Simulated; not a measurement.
# A CdSe/CdS heterostructure: alignment and tunnelling, part 6 of 6

Aim: the band alignment of CdSe/CdS and what a thin layer of the second crystal passes. The lead is CdSe zinc blende(111) and the layer set into it CdS zinc blende(111), on a common net of side 4.292 Å (-2.1 % and +2.2 % against typed lattice constants near PBE's). Layer spacings come from each crystal relaxed along the normal on that net, and the joins take bond lengths estimated from both crystals. The first steps treat the bulk crystals alone. r2SCAN has lattice constants of its own, so the true strain differs. A measured valence offset exists (0.42 eV, CdSe higher) and is compared at the end.

r2SCAN DFT, plane waves, PAW files (the session's first sound run).

So far. Step 14 (T(E) with relaxed joins, stack CdSe 10 / CdS 8, barrier …): At the listed wavevectors the lead's channels close after -0.52 eV and open again at +0.56 eV (grid energies). At +0.76 eV, 0.2 eV over the upper of these grid energies, the mean transmission is 0.97, and at -0.72 eV it is 0.49. In the worse lead the potential repeats within 50 meV, which the program flags as too much for a lead, so a field runs through the lead, as a polar stacking gives, or the lead is short.

## 16. A check of the settings

This step: r2SCAN DFT, plane waves, PAW files; ballistic transmission by layer matching, the first crystal as both leads; changed: crystal.lattice = [[2.27122768, 0.0, 0.0], [-1.13561384, 1.96694087, 0.0], [0.0, 0.0, 11.20115357]].

System of this step: CdSe (10) / CdS (2). The cell holds 12 atoms: 5 Se, 6 Cd and 1 S. Its edges and angles: a = 2.271 Å, b = 2.271 Å, c = 11.201 Å, α = 90.0°, β = 90.0°, γ = 120.0°. Regions: 0: CdSe, 10 atoms (5 Se and 5 Cd); 1: CdS, 2 atoms (1 S and 1 Cd). The structure's axis is c.

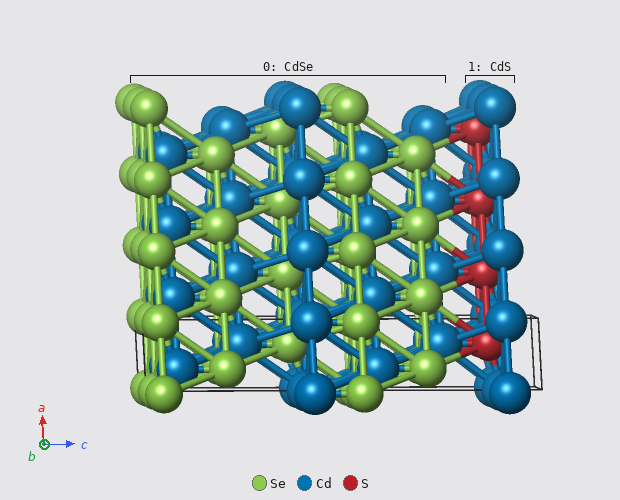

The cell of this step (selenium green, cadmium blue, sulfur red). 4×2×1 cells are drawn. Some periodic images of atoms are drawn too.

This run repeats an earlier one, its twin (the barrier run, CdSe 10 / CdS 2), with one setting changed (crystal.lattice; files written aside). The setting was drawn as a possible misstep, on purpose. Where the input is shown as a difference, that is against the step before, not the twin.

Contents of input.yaml:

```yaml
crystal:
  lattice:
    - [2.27122768, 0.0, 0.0]
    - [-1.13561384, 1.96694087, 0.0]
    - [0.0, 0.0, 11.20115357]
  atoms:
    - { symbol: Se, position: [0.0, 0.0, 0.0] }
    - { symbol: Cd, position: [0.3333333333, 0.6666666667, 0.0436475239] }
    - { symbol: Se, position: [0.3333333333, 0.6666666667, 0.1688592279] }
    - { symbol: Cd, position: [0.6666666667, 0.3333333333, 0.2125067518] }
    - { symbol: Se, position: [0.6666666667, 0.3333333333, 0.3377184557] }
    - { symbol: Cd, position: [0.0, 0.0, 0.3813659796] }
    - { symbol: Se, position: [0.0, 0.0, 0.5065776836] }
    - { symbol: Cd, position: [0.3333333333, 0.6666666667, 0.5502252075] }
    - { symbol: Se, position: [0.3333333333, 0.6666666667, 0.6754369114] }
    - { symbol: Cd, position: [0.6666666667, 0.3333333333, 0.7190844353] }
    - { symbol: S, position: [0.6666666667, 0.3333333333, 0.8385769465] }
    - { symbol: Cd, position: [0.0, 0.0, 0.8734210267] }
kpoints:
  mp_grid: { grid: [8, 8, 1] }
scf:
  occupations: { method: fermi_dirac, width: 0.02585 }
  max_iter: 120
hamiltonian:
  xc: r2scan
output:
  eigenvalues: true
  transmission:
    leads: [[4, 6]]
    kpoints: [[0.0, 0.0]]
    e_range: [-2.02, 2.48]
    de: 0.06
  write_potential: true
  write_density: true
  volumetric_format: npy
```

Launch:

```console
dft run input.yaml --threads 4 --pin off --max-ram 16384MiB --backend cpu --events-out ev --progress --plain --runs-dir out
```

Numbers of over 12 decimals in the logs are rounded to 6 here.

The log of the run:

```text
[...]
Crystal: 12 atoms, lattice volume = 50.040 Å³
Basis set: ecut = 500 eV, 1211 PW (Γ), exchange–correlation on 72×72×360 points (64 copies of the dense FFT grid, shifted against one another)
Bands: 124, of which v1, the nominal top of the filled ones, is band 103 counted from 1 (102 counted from 0)
Symmetry: 6 space group operations
[...]
k-points: 10 of 64 (time reversal used)
[...]
SCF iter   1: F=—  HF=-76958.481942 eV  |F-HF|=—  |Δ(HF+E_count)|=         —  Δρ=7.21e-1  dr2=2.45e3  dr2_τ=4.77e1  ethr=1.77e-3  ⟨swp⟩=13.5  Hψ=7602  notcnv=0  defer=87
[...]
SCF iter  19: F=-76834.288398 eV  HF=-76834.288398 eV  |F-HF|=1.57e-9  |Δ(HF+E_count)|=   8.93e-9  Δρ=2.36e-6  dr2=2.55e-9  dr2_τ=2.45e-10  ethr=4.85e-11  ⟨swp⟩=22.1  Hψ=8379  notcnv=0
SCF 1 converged in 19 iterations: F = -76834.288398 eV  dr2 = 2.55e-9
[...]
transmission: 3 of 21 steps passed
transmission: 11 of 21 steps passed
transmission: 19 of 21 steps passed
transmission: 21 of 21 steps passed
SCF converged after 19 iterations
Free energy (F): -76834.288398 eV
[...]
Internal energy: -76834.278686 eV  (E = F + TS)
E sigma→0 (E₀):  -76834.283542 eV
Entropy (-TS):   -0.009712 eV (-0.809 meV/atom)
Fermi energy:    79.753319 eV
[...]
--- Band table (eV; the first three rows and the last of 10) ---
  k-point 0: bands = [... 99 lower, 79.7032, 79.7032, 80.4743, 80.4743, 80.6823, 81.3677, 81.3677, 81.6369, ... 17 higher]
  k-point 1: bands = [... 99 lower, 79.0123, 79.0155, 79.5549, 79.8561, 80.7022, 81.5631, 81.9874, 82.5933, ... 17 higher]
  k-point 2: bands = [... 99 lower, 78.5764, 80.0635, 80.4205, 80.6109, 81.0064, 82.2245, 82.7509, 83.8630, ... 17 higher]
  k-point 9: bands = [... 99 lower, 74.3516, 75.6828, 76.9298, 77.2440, 79.5851, 79.8351, 80.3567, 83.1714, ... 17 higher]
--- Transmission ---
  basis      : 43 plane waves across, 21 finite elements along
  points     : 1, as listed
[...]
crystal 0  : Cd1Se1, at the sites [4, 6], period 1.8914 Å, over 9.46 Å; its Hamiltonian steps by up to 48.4 meV: too much for a lead, lay more layers or, if its atoms are ordered, name the step of that order
[...]
channels       : 6.000000e0 a spin
[...]
junction   : crystal 0 to crystal 0, 4.03 to 13.34 Å
    transmission   : 4.386562e0 a spin
[...]
```

Elapsed: 16 s, on 4 threads of Arm Neoverse V1, shared host; peak memory 0.59 GiB.

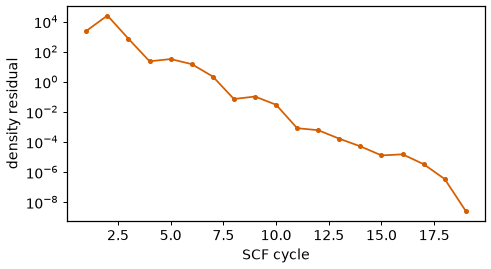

Residual by cycle in this run.

The run finished. A setting was moved off its sound value on purpose, so it serves as a test and not as the result.

The fault put into the input: a lattice far too small (crystal.lattice).

The mean transmission between -2.02 and +2.48 eV is 3.46 against 0.708 in the twin: a factor of 4.9, at 0.40 times the CPU time.

Side by side:

```
                              quantity   this run  sound run  difference
                      free energy (eV)  -76834.29  -77914.73        1080
                     Fermi energy (eV)     79.753     7.4093        72.3
potential step in the lower lead (meV)       48.4       22.7        25.7
```

One result that differs is the potential step in the lower lead, 48.4 meV against 22.7 meV.

## 17. Results

* valence-band offset (barrier less lead): -0.381 eV
* conduction-band offset (barrier less lead): -0.104 eV
* valence-band offset, relaxed joins: -0.337 eV
* conduction-band offset, relaxed joins: -0.0608 eV

What this shows: On joins as laid the valence offset is -0.38 eV and the conduction offset -0.10 eV. The gaps are staggered (type II): the layer blocks holes and collects electrons. The averaged potential climbs by up to 0.092 eV across a window, a built-in field, so the offset depends on where it is read. The offsets join the lowest edges, whatever their valley, so carriers of one wavevector can meet a higher barrier. On relaxed joins the offsets are -0.34 and -0.06 eV. The averaged potential varies inside a window by more than the smaller offset, so the type isn't settled. Experiment puts the valence edge of CdSe 0.42 eV above that of CdS (optical data on thin nanoplatelets, through their offsets to CdTe; On the Rational Design of Core/(Multi)-Crown Type-II Heteronanoplatelets, 2023). This run gives +0.34 eV, within 0.1 eV of it. Strain and layer thickness needn't match the sample's. r2SCAN still narrows gaps, if less than LDA and GGA do, and that error enters the offsets. The transmission is the mean over the listed wavevectors alone, without spin-orbit coupling.

[Logs are printed without paths, hosts, clocks, repeated set-up lines and the standing remarks that a program may print on its own settings, such as how far it seeks lower states.]

[Hosts, paths, dates, database ids (printed as entryN), source tags and the programs' standing remarks are cut or masked in the printed files.]
